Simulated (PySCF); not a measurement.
## Geometry relaxation of C4H9B

System: C4H9B, SMILES B1CCCC1.
Method: PBE0-D3(BJ)/ma-def2-SVP geometry optimisation, gas phase (PySCF 2.14.0).

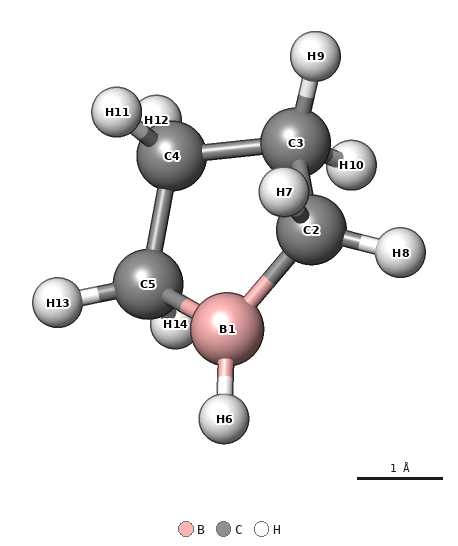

**Figure 1.** The input geometry (ball-and-stick view, seen at a tilt; atoms are numbered from 1 in the order of the input). Bond lengths as drawn: B–C 1.57 Å, B–H 1.17 Å, C–C 1.53 to 1.54 Å and C–H 1.09 to 1.10 Å.

### Input
```
{"job": {"xc": "PBE0", "basis": "ma-def2-SVP", "d3": "d3bj", "grid": 1, "kind": "geom"}, "charge": 0, "multiplicity": 1}
B      0.047382     1.417491    -0.061833
C      1.271915     0.439107     0.079641
C      0.647444    -0.931799     0.387375
C     -0.709944    -0.915451    -0.317239
C     -1.240573     0.515085    -0.125530
H      0.087747     2.583188    -0.110179
H      1.781040     0.392853    -0.888885
H      2.039965     0.710985     0.804381
H      1.270944    -1.765616     0.062540
H      0.496784    -1.023533     1.465200
H     -0.569396    -1.106395    -1.383275
H     -1.385208    -1.676813     0.074652
H     -1.989842     0.777014    -0.873026
H     -1.749615     0.582938     0.841845
```

The first line tells a small driver script what to run in PySCF; the rest is the geometry in Å.

Run on 1 CPU thread, shared host.

Command:
```bash
OMP_NUM_THREADS=1 python <driver script> task.json out
```

### What the program printed
```
step   0  E = -182.33421072  max force = 0.024551
step   1  E = -182.33701677  max force = 0.001974
step   2  E = -182.33711260  max force = 0.000649
step   3  E = -182.33711732  max force = 0.000152
optimisation converged
```

### Trajectory as extended XYZ (Å, eV, eV/Å), 4 frames, from step=0 to step=3
```
14
Properties=species:S:1:pos:R:3:forces:R:3 step=0 energy=-4961.56659
B     0.0474    1.4175   -0.0618   -0.0393  -1.2624   0.0535
C     1.2719    0.4391    0.0796   -0.3337  -0.2640   0.4243
C     0.6474   -0.9318    0.3874   -0.2108   0.3434  -0.4488
C    -0.7099   -0.9154   -0.3172    0.2422   0.3591   0.4245
C    -1.2406    0.5151   -0.1255    0.3182  -0.3246  -0.3994
H     0.0877    2.5832   -0.1102    0.0337   1.0904  -0.0453
H     1.7810    0.3928   -0.8889    0.1821   0.1461  -0.4647
H     2.0400    0.7110    0.8044    0.3472   0.3032   0.1655
H     1.2709   -1.7656    0.0625    0.2285  -0.3373   0.0089
H     0.4968   -1.0235    1.4652   -0.0310  -0.1047   0.3921
H    -0.5694   -1.1064   -1.3833    0.0241  -0.1387  -0.3836
H    -1.3852   -1.6768    0.0746   -0.2610  -0.3193   0.0189
H    -1.9898    0.7770   -0.8730   -0.3310   0.3114  -0.1932
H    -1.7496    0.5829    0.8418   -0.1692   0.1974   0.4471
14
Properties=species:S:1:pos:R:3:forces:R:3 step=1 energy=-4961.64295
B     0.0475    1.3965   -0.0644    0.0017   0.1015  -0.0012
C     1.2729    0.4321    0.1118    0.0904  -0.0034   0.0178
C     0.6421   -0.9376    0.3998    0.0482  -0.1002   0.0681
C    -0.7058   -0.9235   -0.3255   -0.0565  -0.1001  -0.0596
C    -1.2412    0.5060   -0.1601   -0.0872  -0.0024  -0.0205
H     0.0887    2.6080   -0.1158   -0.0024  -0.0705   0.0015
H     1.7676    0.4203   -0.8861   -0.0640   0.0399   0.0208
H     2.0638    0.7409    0.8154   -0.0297   0.0199  -0.0266
H     1.2770   -1.7901    0.1036   -0.0314   0.0253   0.0196
H     0.4736   -1.0386    1.4886   -0.0029   0.0054  -0.0472
H    -0.5478   -1.1303   -1.4007    0.0034   0.0077   0.0479
H    -1.3962   -1.7019    0.0422    0.0322   0.0213  -0.0203
H    -2.0113    0.8054   -0.8903    0.0308   0.0199   0.0247
H    -1.7326    0.6146    0.8336    0.0673   0.0358  -0.0251
14
Properties=species:S:1:pos:R:3:forces:R:3 step=2 energy=-4961.64556
B     0.0482    1.3964   -0.0673   -0.0006   0.0113   0.0016
C     1.2707    0.4310    0.1230   -0.0034   0.0112   0.0134
C     0.6381   -0.9397    0.4107    0.0053  -0.0102  -0.0010
C    -0.7030   -0.9276   -0.3322   -0.0060  -0.0076   0.0002
C    -1.2384    0.5042   -0.1738    0.0049   0.0074  -0.0138
H     0.0896    2.6061   -0.1204   -0.0008  -0.0334  -0.0002
H     1.7506    0.4252   -0.8816   -0.0141   0.0037   0.0014
H     2.0645    0.7450    0.8192   -0.0033  -0.0006  -0.0074
H     1.2748   -1.7934    0.1261   -0.0055   0.0044   0.0036
H     0.4559   -1.0348    1.4964   -0.0051   0.0035  -0.0079
H    -0.5311   -1.1344   -1.4040    0.0051   0.0021   0.0086
H    -1.3961   -1.7057    0.0275    0.0056   0.0040  -0.0025
H    -2.0110    0.8074   -0.8981    0.0034  -0.0003   0.0067
H    -1.7144    0.6233    0.8257    0.0145   0.0045  -0.0027
14
Properties=species:S:1:pos:R:3:forces:R:3 step=3 energy=-4961.64569
B     0.0490    1.3957   -0.0708   -0.0003   0.0033   0.0021
C     1.2689    0.4309    0.1294   -0.0078   0.0009   0.0039
C     0.6346   -0.9387    0.4183    0.0005   0.0023  -0.0062
C    -0.7006   -0.9285   -0.3350    0.0001   0.0041   0.0047
C    -1.2360    0.5039   -0.1828    0.0075  -0.0016  -0.0028
H     0.0909    2.6038   -0.1266    0.0005  -0.0007  -0.0019
H     1.7432    0.4233   -0.8780    0.0015  -0.0041  -0.0007
H     2.0651    0.7458    0.8217    0.0015  -0.0014  -0.0008
H     1.2728   -1.7939    0.1427    0.0002  -0.0005   0.0004
H     0.4430   -1.0285    1.5027   -0.0022   0.0017   0.0010
H    -0.5194   -1.1365   -1.4048    0.0021  -0.0002  -0.0007
H    -1.3962   -1.7060    0.0201   -0.0005  -0.0001   0.0009
H    -2.0106    0.8058   -0.9047   -0.0014  -0.0017  -0.0001
H    -1.7063    0.6269    0.8191   -0.0015  -0.0020   0.0003
```

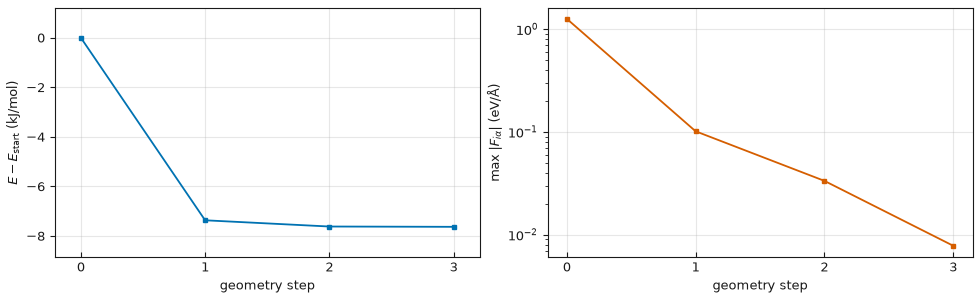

**Figure 2.** Progress of the relaxation, step by step (steps are counted from 0).

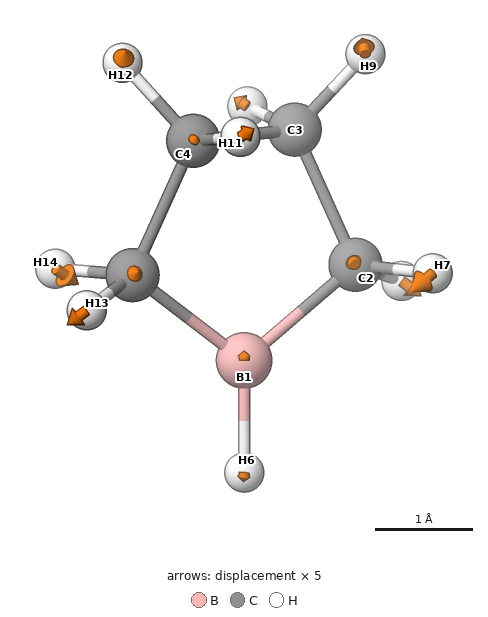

**Figure 3.** The starting structure with the displacements as orange arrows, magnified 5 times (ball-and-stick view, seen at a tilt). The two geometries are laid on each other by the best rigid fit. After 3 geometry steps the energy has fallen by 7.63 kJ/mol. The largest force component goes from 1.3 to 0.0078 eV/Å. The largest move after the best rigid fit is that of H14, 0.071 Å. Largest moves by element: H 0.071 Å, C 0.031 Å, B 0.022 Å. Among the contacts that change: B1–H6 1.167 → 1.210 Å, C2–H7 1.095 → 1.114 Å, C2–H8 1.090 → 1.101 Å, B1–C2 1.574 → 1.568 Å. Among the angles that change: B1–C5–H14 108.0° → 102.7°, C4–C5–H13 112.0° → 115.8°. (Atoms are counted from 1 in the order of the input.)

### Key numbers

| quantity | value |
| --- | --- |
| outcome | converged |
| total energy | −182.337117 hartree |
| dipole moment | 0.39 D |
| point group | C2 |
| wall time | 20 s |
| peak memory | 0.52 GiB |

Hardware used: one thread of Intel Xeon Platinum 8488C. The machine was shared with other jobs.
